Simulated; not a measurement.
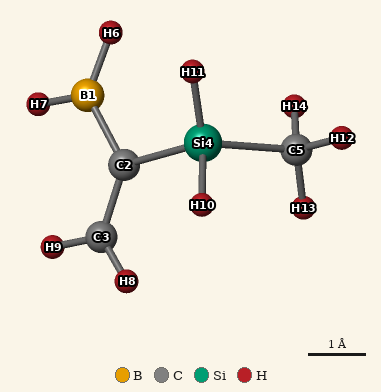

This is the input geometry for a relaxation of C3H9BSi. A ball-and-stick model, seen at a tilt.

The run was meant to prepare an end point of a later path (hydrogen shift) calculation, from a guessed geometry; whether the relaxed structure still is that end point isn't judged here.

The calculation used an electronic-structure code, RKS PBE/cc-pVDZ.

The input:
```yaml
crystal:
  periodic: [false, false, false]
  atoms:
    - { symbol: B, position_ang: [0.3447, 1.4518, 1.4384] }
    - { symbol: C, position_ang: [-0.1452, 0.0697, 0.9354] }
    - { symbol: C, position_ang: [-1.2334, -0.5406, 1.4596] }
    - { symbol: Si, position_ang: [0.8561, -0.7011, -0.4644] }
    - { symbol: C, position_ang: [0.0193, -0.1901, -2.0966] }
    - { symbol: H, position_ang: [1.215, 2.0599, 0.9228] }
    - { symbol: H, position_ang: [-0.262, 2.0396, 2.3036] }
    - { symbol: H, position_ang: [-1.4797, -1.5, 1.1093] }
    - { symbol: H, position_ang: [-1.7645, -0.0673, 2.321] }
    - { symbol: H, position_ang: [0.7145, -2.1745, -0.319] }
    - { symbol: H, position_ang: [2.1797, -0.2882, -0.4035] }
    - { symbol: H, position_ang: [0.5885, -0.644, -2.9021] }
    - { symbol: H, position_ang: [-1.0931, -0.4773, -2.1234] }
    - { symbol: H, position_ang: [0.047, 0.933, -2.1522] }
basis:
  gaussian: { orbitals: cc-pVDZ }
hamiltonian:
  xc: pbe
relax:
  f_tol: 0.02
  max_steps: 50
output:
  orbitals: {}
```

Run as
```bash
dft run input.yaml --threads 2 --pin off --max-ram 3072MiB --backend cpu --events-out ev --progress --plain --runs-dir out
```

> What does the optimiser find from here?

The largest move after the best rigid fit is that of H8, 0.61 Å. Largest moves by element: H 0.61 Å, C 0.39 Å, B 0.34 Å, Si 0.23 Å. Among the contacts that change: Si4–H11 1.388 → 1.514 Å, C3–H8 1.051 → 1.106 Å, C5–H13 1.149 → 1.109 Å, B1–H6 1.180 → 1.218 Å. Bond angles that change, for instance: H8–C3–H9 122.2° → 116.1°, B1–C2–Si4 115.9° → 121.4°, C2–C3–H8 118.1° → 123.1°. Among other motions, groups turn about C2–Si4 by about 30°. Over 9 accepted moves (10 points after the start) the energy falls by 10.5 kcal/mol. The largest force component goes from 3.1 to 0.019 eV/Å. The line search rejected the trial step at point 9 of the run, counted from 0.

The structure at the end:

```xyz
14

B     0.0788    1.5461    1.2550
C    -0.1727    0.0439    0.9574
C    -1.0328   -0.6284    1.7770
Si    0.6680   -0.8316   -0.5075
C     0.1902   -0.0244   -2.1588
H     0.8130    2.2265    0.5612
H    -0.4755    2.0659    2.2087
H    -1.2795   -1.6986    1.6451
H    -1.5278   -0.1161    2.6228
H     0.2706   -2.2941   -0.5025
H     2.1693   -0.7486   -0.3304
H     0.7233   -0.5135   -2.9992
H    -0.9006   -0.1071   -2.3421
H     0.4625    1.0509   -2.1580
```

After the run, drawn alike:

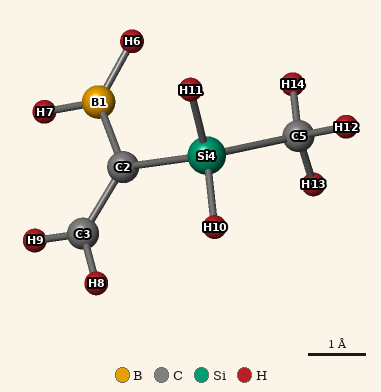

The PBE/cc-pVDZ relaxation behind this (14 atoms in its input) took 53 s on 2 threads of Arm Neoverse N1, with a peak memory of 0.16 GiB. The host was shared, and the program was a development build.
